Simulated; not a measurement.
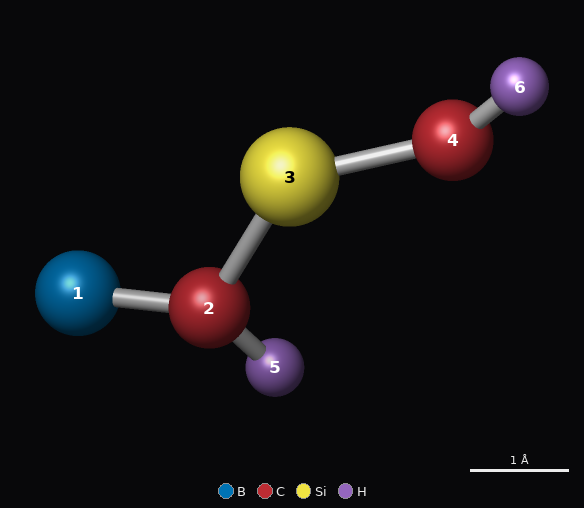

The view is orthographic, and the bar gives the scale. The species has charge +1 and is a spin singlet. The geometry was computed by an optimisation with PBE-D4/def2-SVP. No frequency run is at hand to confirm it as a minimum.

Give an XYZ file in the frame of the picture: x to the right, y up, z towards the viewer, origin at the mean of the atomic positions.

```xyz
6
C2H2BSi
B   -2.31  -0.66  -0.97
C   -0.97  -0.81  -0.41
Si  -0.15   0.53   0.45
C    1.52   0.90   0.66
H   -0.30  -1.42  -1.06
H    2.20   1.45   1.33
```

The run behind this (6 atoms in its input) needed 25 s of wall time on 2 threads of Arm Neoverse V1. The host was shared with other jobs. The program was a development build.
